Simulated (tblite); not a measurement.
# C6H4F2O: geometry relaxation

C6H4F2O, computed with GFN2-xTB geometry optimisation, gas phase (tblite 0.8.0).

It belongs to a series of runs on one base structure; here: H replaced by OCH3.

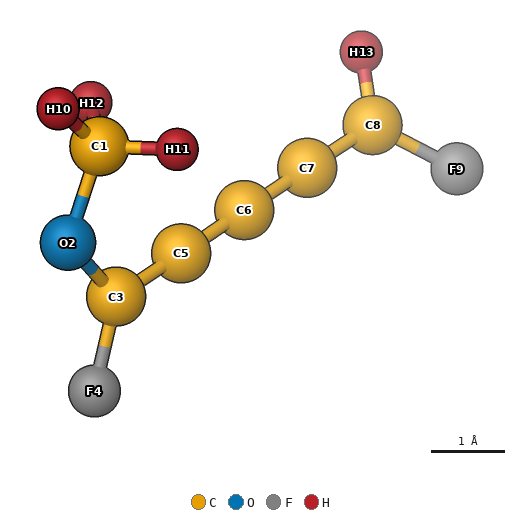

*The input geometry (ball-and-stick view, seen at a tilt; atoms are numbered from 1 in the order of the input).*

Bond lengths as drawn: C–C 1.28 to 1.31 Å, C–F 1.36 Å, C–H 1.08 to 1.13 Å and C–O 1.42 Å.

## The input
```
{"job": {"kind": "relax", "xc": "GFN2-xTB", "basis": "xTB"}, "charge": 0, "multiplicity": 1}
C     -2.345400     0.457100    -0.159500
O     -2.321500    -0.353500    -1.320800
C     -1.073700    -0.917000    -1.690000
F     -0.979500    -1.767400    -2.741200
C     -0.001400    -0.586800    -1.013200
C      1.050000    -0.246300    -0.351600
C      2.107000     0.086900     0.298600
C      3.179600     0.409200     0.975800
F      4.142100    -0.495900     1.306000
H     -3.377200     0.854700     0.072200
H     -2.029100    -0.183000     0.700100
H     -1.687600     1.316900    -0.261400
H      3.332300     1.425500     1.306000
```

The first line tells a small driver script what to run in tblite; the rest is the geometry in Å.

Run as:
```bash
OMP_NUM_THREADS=1 python <driver script> task.json out
```

## Log
```
step      E/eV     max force
  0    -768.43447    2.159
  1    -768.58113    2.180
  2    -768.72197    1.280
  3    -768.82262    1.155
  4    -768.89137    2.002
  5    -768.95106    0.919
  6    -769.00658    0.875
  7    -769.09184    1.067
  8    -769.12574    0.540
  9    -769.15448    0.443
 10    -769.18514    0.632
 11    -769.22580    0.827
 12    -769.25927    0.569
 13    -769.27493    0.265
 14    -769.28109    0.202
 15    -769.28542    0.216
 16    -769.28923    0.168
 17    -769.29192    0.143
 18    -769.29404    0.134
 19    -769.29666    0.193
 20    -769.30071    0.216
 21    -769.30624    0.249
 22    -769.31202    0.209
 23    -769.31715    0.245
 24    -769.32173    0.232
 25    -769.32718    0.237
 26    -769.33206    0.220
 27    -769.33587    0.125
 28    -769.33837    0.171
 29    -769.34052    0.120
 30    -769.34184    0.081
 31    -769.34266    0.053
 32    -769.34299    0.051
 33    -769.34321    0.047
 34    -769.34351    0.044
 35    -769.34396    0.061
 36    -769.34451    0.064
 37    -769.34504    0.059
 38    -769.34547    0.055
 39    -769.34582    0.049
 40    -769.34616    0.052
 41    -769.34642    0.051
 42    -769.34653    0.027
 43    -769.34659    0.023
 44    -769.34664    0.017
 45    -769.34669    0.018
 46    -769.34673    0.022
 47    -769.34676    0.019
 48    -769.34679    0.018
 49    -769.34684    0.020
 50    -769.34689    0.020
 51    -769.34695    0.023
 52    -769.34700    0.020
 53    -769.34705    0.016
 54    -769.34708    0.014
 55    -769.34712    0.015
 56    -769.34716    0.022
 57    -769.34720    0.023
 58    -769.34725    0.019
 59    -769.34730    0.019
 60    -769.34737    0.026
 61    -769.34749    0.039
 62    -769.34766    0.044
 63    -769.34784    0.033
 64    -769.34797    0.031
 65    -769.34805    0.031
 66    -769.34812    0.026
 67    -769.34817    0.019
 68    -769.34820    0.011
 69    -769.34821    0.012
 70    -769.34822    0.014
 71    -769.34824    0.016
 72    -769.34828    0.019
 73    -769.34831    0.015
 74    -769.34833    0.013
 75    -769.34835    0.011
 76    -769.34837    0.011
 77    -769.34838    0.010
 78    -769.34839    0.005
```

## Trajectory as extended XYZ (Å, eV, eV/Å), 8 of the 79 frames kept, from step=0 to step=78
```
13
Properties=species:S:1:pos:R:3:forces:R:3 step=0 energy=-768.43447
C    -2.3454    0.4571   -0.1595   -0.2840  -0.5540   0.7140
O    -2.3215   -0.3535   -1.3208    0.5200  -1.3540  -0.9990
C    -1.0737   -0.9170   -1.6900   -1.2350   0.9170   0.7650
F    -0.9795   -1.7674   -2.7412   -0.8750   1.1380   0.4590
C    -0.0014   -0.5868   -1.0132    1.9420   0.4580   0.8240
C     1.0500   -0.2463   -0.3516   -0.1850  -0.2660  -0.2070
C     2.1070    0.0869    0.2986   -1.0200  -0.5010  -0.4200
C     3.1796    0.4092    0.9758    0.0460  -0.2370  -0.2640
F     4.1421   -0.4959    1.3060   -0.6710   0.4900   0.4020
H    -3.3772    0.8547    0.0722    0.8880  -0.7650  -0.7540
H    -2.0291   -0.1830    0.7001   -0.1110   0.6220  -0.3200
H    -1.6876    1.3169   -0.2614    0.2720   0.0200  -0.0050
H     3.3323    1.4255    1.3060    0.7120   0.0340  -0.1970
13
Properties=species:S:1:pos:R:3:forces:R:3 step=11 energy=-769.22580
C    -2.3488    0.3762   -0.1375   -0.0320  -0.2070   0.0880
O    -2.3140   -0.5404   -1.2146    0.0410   0.2050   0.3890
C    -1.0791   -0.8430   -1.6365   -0.3210   0.0400  -0.0430
F    -1.1980   -1.4049   -2.8430    0.4770  -0.1240  -0.2190
C     0.0513   -0.5847   -1.0206    0.5660   0.0530   0.1210
C     1.0819   -0.2796   -0.3311   -0.6620  -0.1940  -0.4570
C     2.1109    0.0906    0.3060    0.7080   0.1700   0.3840
C     3.2044    0.4237    0.9560   -0.2950  -0.1350  -0.1720
F     3.9663   -0.4691    1.6255   -0.2460   0.1170   0.0240
H    -3.3891    0.7071   -0.0959    0.2260   0.0300   0.2170
H    -2.0278   -0.1157    0.7990   -0.2620   0.1870  -0.2450
H    -1.6594    1.2093   -0.3349   -0.2260  -0.0240   0.0650
H     3.5970    1.4311    1.0485    0.0270  -0.1180  -0.1510
13
Properties=species:S:1:pos:R:3:forces:R:3 step=22 energy=-769.31202
C    -2.3692    0.3590   -0.1117   -0.0180   0.0400   0.0070
O    -2.2930   -0.5177   -1.2183   -0.1150   0.0710   0.0540
C    -1.0589   -0.8125   -1.6498   -0.1410   0.0380   0.0260
F    -1.1058   -1.3943   -2.8547    0.0020  -0.0670  -0.0040
C     0.0703   -0.5608   -1.0336    0.0010  -0.0270  -0.1220
C     1.1053   -0.2625   -0.3731   -0.0220  -0.0460  -0.0480
C     2.1497    0.0688    0.2597    0.0090   0.0330   0.0010
C     3.2117    0.4061    0.9308    0.0320   0.0070   0.0960
F     3.8098   -0.4360    1.7925    0.1060   0.0630   0.0690
H    -3.4151    0.6632   -0.0545    0.0960  -0.0260   0.0540
H    -2.0636   -0.1235    0.8265   -0.0530  -0.0490  -0.1960
H    -1.7266    1.2338   -0.2703   -0.0840  -0.0450   0.0120
H     3.6810    1.3768    0.8775    0.1850   0.0090   0.0510
13
Properties=species:S:1:pos:R:3:forces:R:3 step=33 energy=-769.34321
C    -2.4032    0.3562   -0.1128    0.0060   0.0020  -0.0050
O    -2.3024   -0.4065   -1.2941    0.0000  -0.0020  -0.0180
C    -1.0629   -0.7707   -1.6528    0.0070   0.0000  -0.0030
F    -1.1045   -1.4764   -2.7932    0.0140  -0.0020   0.0070
C     0.0718   -0.5064   -1.0434   -0.0130  -0.0150  -0.0050
C     1.1462   -0.2511   -0.4217   -0.0260   0.0150   0.0340
C     2.1961    0.0577    0.2234   -0.0340   0.0330  -0.0020
C     3.2396    0.3985    0.9288   -0.0090  -0.0020  -0.0210
F     3.7248   -0.3648    1.9266    0.0150  -0.0180   0.0080
H    -3.4549    0.6090   -0.0036   -0.0190  -0.0160  -0.0110
H    -2.0651   -0.2187    0.7534    0.0170  -0.0110   0.0170
H    -1.8057    1.2687   -0.1865    0.0190   0.0240   0.0050
H     3.8157    1.3051    0.7970    0.0240  -0.0080  -0.0080
13
Properties=species:S:1:pos:R:3:forces:R:3 step=45 energy=-769.34669
C    -2.4025    0.3543   -0.1184   -0.0070  -0.0030  -0.0030
O    -2.2988   -0.3864   -1.3138   -0.0150  -0.0080   0.0010
C    -1.0607   -0.7695   -1.6563   -0.0030   0.0080   0.0060
F    -1.0954   -1.4931   -2.7841    0.0060  -0.0060  -0.0110
C     0.0674   -0.5090   -1.0344    0.0070   0.0090   0.0100
C     1.1184   -0.2294   -0.3844   -0.0020   0.0020   0.0000
C     2.1750    0.0972    0.2401    0.0150   0.0070   0.0070
C     3.2450    0.4004    0.9226    0.0020  -0.0040  -0.0050
F     3.7142   -0.3752    1.9201    0.0050  -0.0030   0.0020
H    -3.4578    0.5897   -0.0034   -0.0050   0.0000   0.0060
H    -2.0527   -0.2330    0.7358   -0.0010   0.0020   0.0000
H    -1.8159    1.2761   -0.1752    0.0000   0.0010  -0.0100
H     3.8594    1.2785    0.7723   -0.0010  -0.0050  -0.0010
13
Properties=species:S:1:pos:R:3:forces:R:3 step=56 energy=-769.34716
C    -2.4090    0.3520   -0.1226    0.0000   0.0040  -0.0020
O    -2.3048   -0.3978   -1.3125   -0.0100  -0.0070  -0.0030
C    -1.0616   -0.7678   -1.6511   -0.0020   0.0030   0.0010
F    -1.0811   -1.4898   -2.7809   -0.0020   0.0030   0.0080
C     0.0603   -0.4952   -1.0228    0.0050  -0.0090  -0.0140
C     1.1153   -0.2198   -0.3779    0.0170   0.0020   0.0040
C     2.1751    0.1019    0.2438    0.0000   0.0050   0.0030
C     3.2506    0.3967    0.9209    0.0180   0.0000   0.0120
F     3.7228   -0.3853    1.9125   -0.0010  -0.0020  -0.0080
H    -3.4642    0.5860   -0.0032   -0.0020  -0.0060  -0.0070
H    -2.0525   -0.2270    0.7344   -0.0060   0.0020   0.0050
H    -1.8239    1.2739   -0.1914   -0.0110   0.0100   0.0040
H     3.8686    1.2726    0.7717   -0.0050  -0.0040  -0.0030
13
Properties=species:S:1:pos:R:3:forces:R:3 step=67 energy=-769.34817
C    -2.4401    0.3514   -0.1316    0.0030   0.0040  -0.0040
O    -2.3051   -0.4145   -1.3079   -0.0080  -0.0010  -0.0110
C    -1.0526   -0.7616   -1.6354   -0.0050  -0.0010  -0.0010
F    -1.0547   -1.4931   -2.7603    0.0030   0.0130   0.0130
C     0.0639   -0.4633   -1.0091   -0.0070  -0.0130  -0.0020
C     1.1244   -0.1941   -0.3704    0.0100  -0.0020   0.0100
C     2.1886    0.1133    0.2514   -0.0020  -0.0030  -0.0110
C     3.2774    0.3836    0.9174    0.0130   0.0050   0.0090
F     3.7498   -0.4169    1.8940   -0.0060   0.0020  -0.0060
H    -3.5037    0.5507   -0.0229    0.0010  -0.0050  -0.0010
H    -2.0700   -0.1999    0.7378   -0.0010   0.0000   0.0030
H    -1.8880    1.2925   -0.2131   -0.0020   0.0020   0.0010
H     3.9057    1.2524    0.7710   -0.0010   0.0000   0.0000
13
Properties=species:S:1:pos:R:3:forces:R:3 step=78 energy=-769.34839
C    -2.4488    0.3524   -0.1347    0.0000   0.0020  -0.0010
O    -2.3056   -0.4140   -1.3097    0.0000   0.0010  -0.0020
C    -1.0510   -0.7595   -1.6297    0.0000   0.0000  -0.0010
F    -1.0460   -1.4880   -2.7566    0.0010   0.0030   0.0040
C     0.0629   -0.4655   -0.9965   -0.0020  -0.0010  -0.0020
C     1.1286   -0.1987   -0.3652    0.0020  -0.0010   0.0020
C     2.1960    0.1169    0.2469   -0.0020  -0.0020   0.0010
C     3.2850    0.3831    0.9146    0.0020  -0.0010   0.0020
F     3.7535   -0.4228    1.8887    0.0020   0.0020   0.0000
H    -3.5144    0.5410   -0.0273    0.0010  -0.0030   0.0000
H    -2.0740   -0.1937    0.7361   -0.0010   0.0010  -0.0010
H    -1.9066    1.2992   -0.2174    0.0000  -0.0010   0.0010
H     3.9162    1.2503    0.7719   -0.0020  -0.0010  -0.0030
```

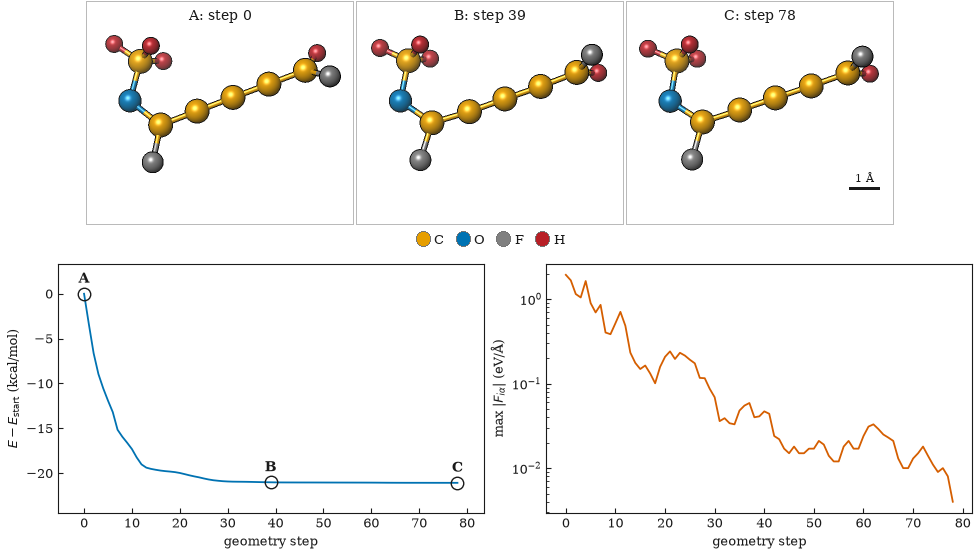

*Frames of the relaxation (ball-and-stick view, seen at a tilt) above the curves, on which the letters mark them (steps are counted from 0).*

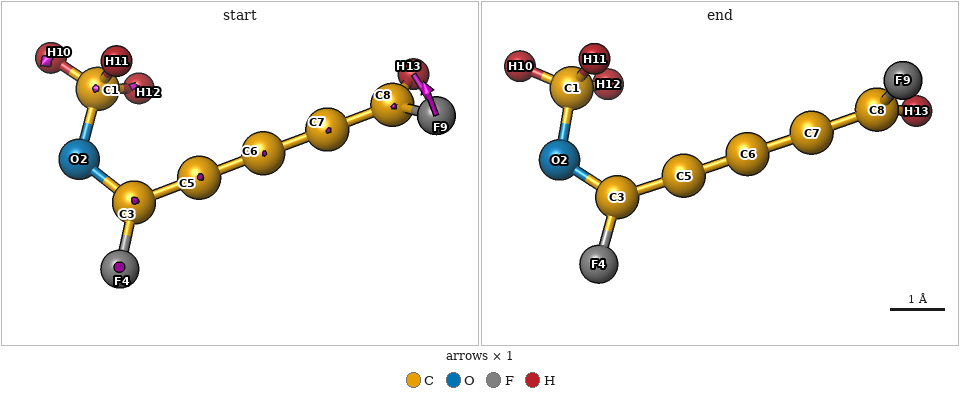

*Before (left) and after (right) the relaxation, at one scale (ball-and-stick view, seen at a tilt). The pink arrows give the displacements, at true length.*

The atom that moves furthest after the best rigid fit is H13 (0.82 Å). By element the largest moves are H 0.82 Å, F 0.71 Å, C 0.17 Å, O 0.06 Å. Distances before and after: O2–C3 1.418 → 1.340 Å, C1–H10 1.130 → 1.087 Å, C1–H11 1.117 → 1.094 Å, C5–C6 1.288 → 1.267 Å. Among the angles that change: O2–C3–F4 120.8° → 110.1°, O2–C3–C5 119.0° → 128.4°, O2–C1–H10 112.6° → 106.0°. Over 78 geometry steps the energy falls by 21.1 kcal/mol. Largest force component: 1.9 eV/Å at the start, 0.004 eV/Å at the end. (Atoms are counted from 1 in the order of the input.)

## Results in brief

```tsv
quantity	value
outcome	converged
total energy	−769.3484 eV
hardware	1 CPU thread, shared host
peak memory	0.18 GiB
```

The GFN2-xTB geometry optimisation behind this (13 atoms in its input) took 0.32 s on one thread of Arm Neoverse V2. The machine was shared with other jobs.
